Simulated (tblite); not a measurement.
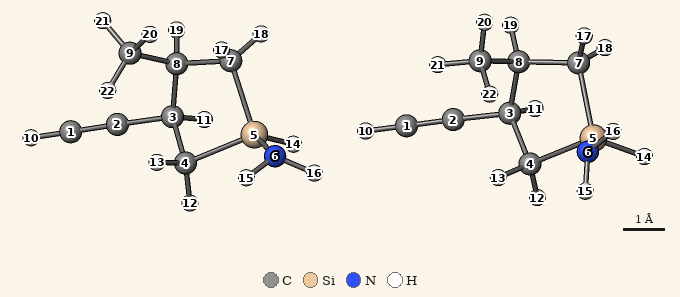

Two geometries of C7H13NSi, drawn at one scale. One is the start of a relaxation, the other its converged end. Style: ball-and-stick. Shown at a tilt.

These are results of tblite 0.8.0, GFN2-xTB geometry optimisation, gas phase, not measurements. 

Which of the two is the end point?

The right one is the relaxed one. H16 moves most after the best rigid fit: 1.63 Å. By element the largest moves are H 1.63 Å, N 0.68 Å, C 0.41 Å, Si 0.10 Å. Some distances before and after: C3–C8 1.490 → 1.543 Å, C1–C2 1.236 → 1.197 Å, Si5–N6 1.765 → 1.728 Å, N6–H16 1.044 → 1.007 Å. Bond angles that change, for instance: Si5–C7–H17 105.3° → 114.8°, C3–C4–Si5 95.3° → 103.5°, H12–C4–H13 115.0° → 106.9°. Groups turn about Si5–N6 by about 70°, C8–C9 by about 50°, Si5–C7 by about 35°. The energy falls by 21.6 kcal/mol in 135 geometry steps.

The GFN2-xTB geometry optimisation behind this (22 atoms in its input) took 2.1 s (wall time) on one thread of Arm Neoverse N1, with a peak memory of 0.18 GiB. The host was shared with other jobs, which can slow a run.
